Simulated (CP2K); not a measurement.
# Core excitations of 3-aminopyridine, part 2 of 2

Wanted: line positions and strengths at the C K edge of 3-aminopyridine.

CP2K 2026.2; core excitations of 3-aminopyridine by linear-response TDDFT with core-valence separation.

So far. Step 2 (Relaxing the start structure): The optimisation converged. Bond lengths (Å): N1–C2 1.394, C2–C3 1.405, C2–C7 1.413, C3–C4 1.393, C4–C5 1.398, C5–N6 1.345, N6–C7 1.338, N–H 1.015, C–H 1.090 to 1.096.

## (4) GW2X correction, C K edge

Level of this step: core excitations by linear-response TDDFT with core-valence separation, all-electron GAPW, PBEh(45%), GW2X correction of the core level (CP2K).

Changed: GW2X switched on. The orbitals of the earlier run with this functional and basis are copied in, so most of the SCF is skipped.

run.inp

```
&GLOBAL
  PROJECT mol
  RUN_TYPE ENERGY
  PRINT_LEVEL LOW
  PREFERRED_DIAG_LIBRARY SCALAPACK
&END GLOBAL
&FORCE_EVAL
  &DFT
    BASIS_SET_FILE_NAME EMSL_BASIS_SETS
    POTENTIAL_FILE_NAME POTENTIAL
    AUTO_BASIS RI_XAS MEDIUM
    CHARGE 0
    &MGRID
      CUTOFF 300
      REL_CUTOFF 50
      NGRIDS 5
    &END MGRID
    &QS
      METHOD GAPW
    &END QS
    &POISSON
      PERIODIC NONE
      PSOLVER WAVELET
    &END POISSON
    &SCF
      SCF_GUESS RESTART
      EPS_SCF 1.0E-07
      MAX_SCF 60
    &END SCF
    &XC
      &XC_FUNCTIONAL
        &HYB_GGA_XC_PBEH
          _BETA 0.45
        &END HYB_GGA_XC_PBEH
      &END XC_FUNCTIONAL
      &HF
        FRACTION 0.45
        &MEMORY
          MAX_MEMORY 4800
        &END MEMORY
      &END HF
    &END XC
    &XAS_TDP
      &DONOR_STATES
        DEFINE_EXCITED BY_INDEX
        ATOM_LIST 2 3 4 5 7
        STATE_TYPES 1s 1s 1s 1s 1s
        N_SEARCH 7
        LOCALIZE
      &END DONOR_STATES
      TAMM_DANCOFF T
      N_EXCITED 30
      GRID C 150 200
      &KERNEL
        RI_REGION 3
        &XC_FUNCTIONAL
          &HYB_GGA_XC_PBEH
            _BETA 0.45
          &END HYB_GGA_XC_PBEH
        &END XC_FUNCTIONAL
        &EXACT_EXCHANGE
          FRACTION 0.45
        &END EXACT_EXCHANGE
      &END KERNEL
      &GW2X
      &END GW2X
    &END XAS_TDP
    &LOCALIZE
    &END LOCALIZE
  &END DFT
  &SUBSYS
    &CELL
      ABC 14 14 14
      PERIODIC NONE
    &END CELL
    &TOPOLOGY
      &CENTER_COORDINATES
      &END CENTER_COORDINATES
    &END TOPOLOGY
    &COORD
      N     2.129768   -0.078379    0.513389
      C     0.785625    0.038391    0.161232
      C    -0.128924   -1.007163    0.370143
      C    -1.471184   -0.802084    0.060153
      C    -1.875821    0.436363   -0.447229
      N    -1.017518    1.450829   -0.656264
      C     0.271286    1.246679   -0.359339
      H     2.760840    0.581790    0.069212
      H     2.506041   -1.021051    0.534991
      H     0.211227   -1.961240    0.776718
      H    -2.199610   -1.598474    0.212784
      H    -2.921214    0.625871   -0.697937
      H     0.949485    2.088468   -0.537853
    &END COORD
    &KIND N
      BASIS_SET aug-cc-pVDZ
      POTENTIAL ALL
    &END KIND
    &KIND C
      BASIS_SET aug-cc-pVDZ
      POTENTIAL ALL
    &END KIND
    &KIND H
      BASIS_SET aug-cc-pVDZ
      POTENTIAL ALL
    &END KIND
  &END SUBSYS
&END FORCE_EVAL
```

Started as:

```console
> OMP_NUM_THREADS=2 cp2k.psmp -i run.inp -o run.out
```

Numbers of over 12 decimals in the logs are rounded to 6 here.

The log of the run:

```text
 [... SCF ...]
 Total energy:                                              -303.350130
 [...]
  # Start of calculations for donor state of type 1s for atom   4 of kind C
    The following localized MO(s) have been associated with the donor state(s)
    based on the overlap with the components of a minimal STO basis:
                                             Spin   MO index     overlap(sum)
                                                1          7          0.97992
    The next best overlap for spin 1 is 0.00000 for MO with index    1
    Mulliken population analysis retricted to the associated MO(s) yields:
                                                  Spin  MO index     charge
                                                     1         7      0.979
    - GW2X correction for donor MO with spin  1 and MO index    7:
                             iteration                convergence (eV)
                                     1                       11.128165
                                     2                        2.172712
                                     3                        0.031462
                                     4                        0.000006
      Final GW2X shift for this donor MO (eV):   5.773368
    Calculations done:
    First singlet XAS excitation energy (eV):                287.173475
    Ionization potentials for XPS (GW2X):                    292.011900
  # Start of calculations for donor state of type 1s for atom   5 of kind C
    The following localized MO(s) have been associated with the donor state(s)
    based on the overlap with the components of a minimal STO basis:
                                             Spin   MO index     overlap(sum)
                                                1          5          0.98512
    The next best overlap for spin 1 is 0.00000 for MO with index    1
    Mulliken population analysis retricted to the associated MO(s) yields:
                                                  Spin  MO index     charge
                                                     1         5      0.984
    - GW2X correction for donor MO with spin  1 and MO index    5:
                             iteration                convergence (eV)
[...]
Final GW2X shift for this donor MO (eV):   5.657273
    Calculations done:
    First singlet XAS excitation energy (eV):                287.604773
    Ionization potentials for XPS (GW2X):                    292.252208
  # Computing the RI 3-center Exchange integrals for batch    2(/   3) of 1 atoms of kind: C
  # Start of calculations for donor state of type 1s for atom   7 of kind C
    The following localized MO(s) have been associated with the donor state(s)
    based on the overlap with the components of a minimal STO basis:
                                             Spin   MO index     overlap(sum)
[...]
The next best overlap for spin 1 is 0.00000 for MO with index    1
    Mulliken population analysis retricted to the associated MO(s) yields:
                                                  Spin  MO index     charge
[...]
- GW2X correction for donor MO with spin  1 and MO index    4:
                             iteration                convergence (eV)
[...]
Final GW2X shift for this donor MO (eV):   5.574048
    Calculations done:
    First singlet XAS excitation energy (eV):                287.369860
    Ionization potentials for XPS (GW2X):                    292.342136
  # Computing the RI 3-center Exchange integrals for batch    3(/   3) of 2 atoms of kind: C
  # Start of calculations for donor state of type 1s for atom   2 of kind C
    The following localized MO(s) have been associated with the donor state(s)
    based on the overlap with the components of a minimal STO basis:
                                             Spin   MO index     overlap(sum)
[...]
The next best overlap for spin 1 is 0.00000 for MO with index    1
    Mulliken population analysis retricted to the associated MO(s) yields:
                                                  Spin  MO index     charge
[...]
- GW2X correction for donor MO with spin  1 and MO index    3:
                             iteration                convergence (eV)
[...]
Final GW2X shift for this donor MO (eV):   5.655997
    Calculations done:
    First singlet XAS excitation energy (eV):                288.356692
    Ionization potentials for XPS (GW2X):                    293.082802
  # Start of calculations for donor state of type 1s for atom   3 of kind C
    The following localized MO(s) have been associated with the donor state(s)
    based on the overlap with the components of a minimal STO basis:
                                             Spin   MO index     overlap(sum)
                                                1          6          0.97827
    The next best overlap for spin 1 is 0.00000 for MO with index    1
    Mulliken population analysis retricted to the associated MO(s) yields:
                                                  Spin  MO index     charge
                                                     1         6      0.977
    - GW2X correction for donor MO with spin  1 and MO index    6:
                             iteration                convergence (eV)
[...]
3                        0.032916
                                     4                        0.000006
      Final GW2X shift for this donor MO (eV):   5.697352
    Calculations done:
    First singlet XAS excitation energy (eV):                287.068943
    Ionization potentials for XPS (GW2X):                    292.069549
  !===========================================================================!
  !     End of TDDFPT driven X-rays absorption spectroscopy calculations      !
  !===========================================================================!
 ENERGY| Total FORCE_EVAL ( QS ) energy [hartree]           -301.747450
```

It took 48 s on 2 threads of Arm Neoverse V2, shared host; peak memory 2.8 GiB; 86 s of CPU time.

The closing ENERGY line (-301.747 Ha) differs from the SCF total energy (-303.350 Ha); it is printed after the GW2X step and isn't used here.

Against PBEh(45%) in aug-cc-pVDZ, the leading lines move by +5.66 eV (C2, to 288.36), +5.70 eV (C3, to 287.07), +5.77 eV (C4, to 287.17), +5.66 eV (C5, to 287.61) and +5.57 eV (C7, to 287.37).

| atom | GW2X shift (eV) | core ionisation energy (eV) | leading line (eV) | term value (eV) |
| --- | --- | --- | --- | --- |
| C2 | 5.66 | 293.08 | 288.36 | 4.72 |
| C3 | 5.70 | 292.07 | 287.07 | 5.00 |
| C4 | 5.77 | 292.01 | 287.17 | 4.84 |
| C5 | 5.66 | 292.25 | 287.61 | 4.64 |
| C7 | 5.57 | 292.34 | 287.37 | 4.97 |

## (5) Another basis, C K edge

Changed: basis from aug-cc-pVDZ to aug-pc-1.

run.inp

```
&GLOBAL
  PROJECT mol
  RUN_TYPE ENERGY
  PRINT_LEVEL LOW
  PREFERRED_DIAG_LIBRARY SCALAPACK
&END GLOBAL
&FORCE_EVAL
  &DFT
    BASIS_SET_FILE_NAME EMSL_BASIS_SETS
    POTENTIAL_FILE_NAME POTENTIAL
    AUTO_BASIS RI_XAS MEDIUM
    CHARGE 0
    &MGRID
      CUTOFF 300
      REL_CUTOFF 50
      NGRIDS 5
    &END MGRID
    &QS
      METHOD GAPW
    &END QS
    &POISSON
      PERIODIC NONE
      PSOLVER WAVELET
    &END POISSON
    &SCF
      SCF_GUESS ATOMIC
      EPS_SCF 1.0E-07
      MAX_SCF 60
    &END SCF
    &XC
      &XC_FUNCTIONAL
        &HYB_GGA_XC_PBEH
          _BETA 0.45
        &END HYB_GGA_XC_PBEH
      &END XC_FUNCTIONAL
      &HF
        FRACTION 0.45
        &MEMORY
          MAX_MEMORY 4800
        &END MEMORY
      &END HF
    &END XC
    &XAS_TDP
      &DONOR_STATES
        DEFINE_EXCITED BY_INDEX
        ATOM_LIST 2 3 4 5 7
        STATE_TYPES 1s 1s 1s 1s 1s
        N_SEARCH 7
        LOCALIZE
      &END DONOR_STATES
      TAMM_DANCOFF T
      N_EXCITED 30
      GRID C 150 200
      &KERNEL
        RI_REGION 3
        &XC_FUNCTIONAL
          &HYB_GGA_XC_PBEH
            _BETA 0.45
          &END HYB_GGA_XC_PBEH
        &END XC_FUNCTIONAL
        &EXACT_EXCHANGE
          FRACTION 0.45
        &END EXACT_EXCHANGE
      &END KERNEL
    &END XAS_TDP
    &LOCALIZE
    &END LOCALIZE
  &END DFT
  &SUBSYS
    &CELL
      ABC 14 14 14
      PERIODIC NONE
    &END CELL
    &TOPOLOGY
      &CENTER_COORDINATES
      &END CENTER_COORDINATES
    &END TOPOLOGY
    &COORD
      N     2.129768   -0.078379    0.513389
      C     0.785625    0.038391    0.161232
      C    -0.128924   -1.007163    0.370143
      C    -1.471184   -0.802084    0.060153
      C    -1.875821    0.436363   -0.447229
      N    -1.017518    1.450829   -0.656264
      C     0.271286    1.246679   -0.359339
      H     2.760840    0.581790    0.069212
      H     2.506041   -1.021051    0.534991
      H     0.211227   -1.961240    0.776718
      H    -2.199610   -1.598474    0.212784
      H    -2.921214    0.625871   -0.697937
      H     0.949485    2.088468   -0.537853
    &END COORD
    &KIND N
      BASIS_SET aug-pc-1
      POTENTIAL ALL
    &END KIND
    &KIND C
      BASIS_SET aug-pc-1
      POTENTIAL ALL
    &END KIND
    &KIND H
      BASIS_SET aug-pc-1
      POTENTIAL ALL
    &END KIND
  &END SUBSYS
&END FORCE_EVAL
```

The log of the run:

```text
 [... SCF ...]
 Total energy:                                              -303.262561
 [...]
  # Start of calculations for donor state of type 1s for atom   4 of kind C
    The following localized MO(s) have been associated with the donor state(s)
    based on the overlap with the components of a minimal STO basis:
                                             Spin   MO index     overlap(sum)
                                                1          7          0.98769
[...]
Mulliken population analysis retricted to the associated MO(s) yields:
                                                  Spin  MO index     charge
                                                     1         6      0.986
    Calculations done:
    First singlet XAS excitation energy (eV):                281.131314
  !===========================================================================!
  !     End of TDDFPT driven X-rays absorption spectroscopy calculations      !
  !===========================================================================!
 ENERGY| Total FORCE_EVAL ( QS ) energy [hartree]           -303.262561
```

The job ended after 1.8 min (2 threads; peak memory 2.6 GiB; 3.3 min of CPU time).

Against PBEh(45%) in aug-cc-pVDZ, the leading lines move by -0.26 eV (C2, to 282.44), -0.24 eV (C3, to 281.13), -0.26 eV (C4, to 281.14), -0.26 eV (C5, to 281.69) and -0.25 eV (C7, to 281.55); the strength of C2's goes from 0.0601 to 0.0631.

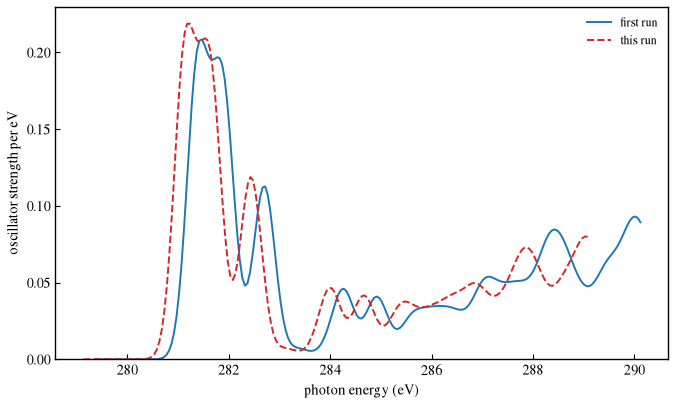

This run beside the first.

## (6) Full TDDFT, C K edge

Changed: the Tamm–Dancoff approximation dropped. The orbitals of the earlier run with this functional and basis are copied in, so most of the SCF is skipped.

run.inp

```
&GLOBAL
  PROJECT mol
  RUN_TYPE ENERGY
  PRINT_LEVEL LOW
  PREFERRED_DIAG_LIBRARY SCALAPACK
&END GLOBAL
&FORCE_EVAL
  &DFT
    BASIS_SET_FILE_NAME EMSL_BASIS_SETS
    POTENTIAL_FILE_NAME POTENTIAL
    AUTO_BASIS RI_XAS MEDIUM
    CHARGE 0
    &MGRID
      CUTOFF 300
      REL_CUTOFF 50
      NGRIDS 5
    &END MGRID
    &QS
      METHOD GAPW
    &END QS
    &POISSON
      PERIODIC NONE
      PSOLVER WAVELET
    &END POISSON
    &SCF
      SCF_GUESS RESTART
      EPS_SCF 1.0E-07
      MAX_SCF 60
    &END SCF
    &XC
      &XC_FUNCTIONAL
        &HYB_GGA_XC_PBEH
          _BETA 0.45
        &END HYB_GGA_XC_PBEH
      &END XC_FUNCTIONAL
      &HF
        FRACTION 0.45
        &MEMORY
          MAX_MEMORY 4800
        &END MEMORY
      &END HF
    &END XC
    &XAS_TDP
      &DONOR_STATES
        DEFINE_EXCITED BY_INDEX
        ATOM_LIST 2 3 4 5 7
        STATE_TYPES 1s 1s 1s 1s 1s
        N_SEARCH 7
        LOCALIZE
      &END DONOR_STATES
      TAMM_DANCOFF F
      N_EXCITED 30
      GRID C 150 200
      &KERNEL
        RI_REGION 3
        &XC_FUNCTIONAL
          &HYB_GGA_XC_PBEH
            _BETA 0.45
          &END HYB_GGA_XC_PBEH
        &END XC_FUNCTIONAL
        &EXACT_EXCHANGE
          FRACTION 0.45
        &END EXACT_EXCHANGE
      &END KERNEL
    &END XAS_TDP
    &LOCALIZE
    &END LOCALIZE
  &END DFT
  &SUBSYS
    &CELL
      ABC 14 14 14
      PERIODIC NONE
    &END CELL
    &TOPOLOGY
      &CENTER_COORDINATES
      &END CENTER_COORDINATES
    &END TOPOLOGY
    &COORD
      N     2.129768   -0.078379    0.513389
      C     0.785625    0.038391    0.161232
      C    -0.128924   -1.007163    0.370143
      C    -1.471184   -0.802084    0.060153
      C    -1.875821    0.436363   -0.447229
      N    -1.017518    1.450829   -0.656264
      C     0.271286    1.246679   -0.359339
      H     2.760840    0.581790    0.069212
      H     2.506041   -1.021051    0.534991
      H     0.211227   -1.961240    0.776718
      H    -2.199610   -1.598474    0.212784
      H    -2.921214    0.625871   -0.697937
      H     0.949485    2.088468   -0.537853
    &END COORD
    &KIND N
      BASIS_SET aug-cc-pVDZ
      POTENTIAL ALL
    &END KIND
    &KIND C
      BASIS_SET aug-cc-pVDZ
      POTENTIAL ALL
    &END KIND
    &KIND H
      BASIS_SET aug-cc-pVDZ
      POTENTIAL ALL
    &END KIND
  &END SUBSYS
&END FORCE_EVAL
```

The log of the run:

```text
 [... SCF ...]
 Total energy:                                              -303.350130
 [...]
  # Start of calculations for donor state of type 1s for atom   4 of kind C
    The following localized MO(s) have been associated with the donor state(s)
    based on the overlap with the components of a minimal STO basis:
                                             Spin   MO index     overlap(sum)
                                                1          7          0.97992
[...]
Mulliken population analysis retricted to the associated MO(s) yields:
                                                  Spin  MO index     charge
                                                     1         6      0.977
    Calculations done:
    First singlet XAS excitation energy (eV):                281.370921
  !===========================================================================!
  !     End of TDDFPT driven X-rays absorption spectroscopy calculations      !
  !===========================================================================!
 ENERGY| Total FORCE_EVAL ( QS ) energy [hartree]           -303.350130
```

Wall time 44 s (2 threads); peak memory 2.6 GiB.

Against PBEh(45%) in aug-cc-pVDZ, the leading lines stay where they were.

## (7) The C K edge level by level

| level | exact exchange (%) | C2 (eV) | C3 (eV) | C4 (eV) | C5 (eV) | C7 (eV) |
| --- | --- | --- | --- | --- | --- | --- |
| PBEh(45%) | 45 | 282.70 | 281.37 | 281.40 | 281.95 | 281.80 |
| PBEh(45%) + GW2X | 45 | 288.36 | 287.07 | 287.17 | 287.61 | 287.37 |

Leading lines.

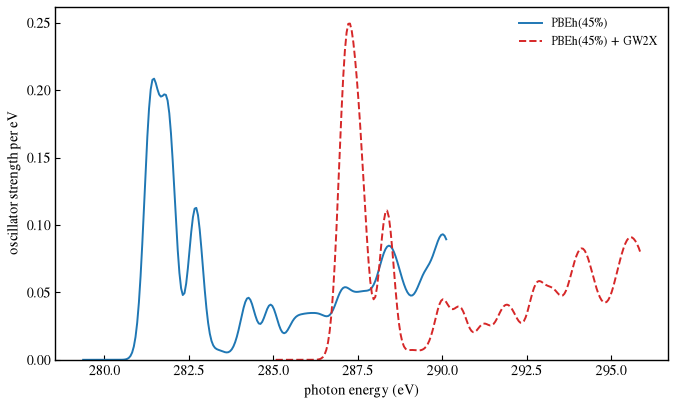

The spectrum at each level.

## (8) Summary of results

* C 1s ionisation energy, PBEh(45%) + GW2X: C2 293.08, C3 292.07, C4 292.01, C5 292.25 and C7 292.34 eV
* C K edge, leading lines, PBEh(45%) + GW2X: C2 288.36 eV, C3 287.07 eV, C4 287.17 eV, C5 287.61 eV and C7 287.37 eV

What this shows: At PBEh(45%) + GW2X the leading lines run from C3 (bonded to 2 C and H) to C2 (bonded to 2 C and N) over 1.29 eV. Not shown: PBE at the C K edge, which gave a spurious low root or one that runs against the share of exact exchange. Lines are vertical, at one geometry, with no vibrational structure. GW2X ionisation energies and lines can be off by 1 to 2 eV either way, and a good line position may hide errors that cancel. These values hold no scalar relativity, about 0.1 eV for C 1s. Rydberg lines, and the discretised continuum above threshold, depend on the basis and the box.

[Banner, clock and machine lines of the logs are left out without a mark of their own.]

[Logs are printed without paths, hosts, clocks, repeated set-up lines and the standing remarks that a program may print on its own settings, such as how far it seeks lower states.]

[Hosts, paths, dates, database ids (printed as entryN), source tags and the programs' standing remarks are cut or masked in the printed files.]
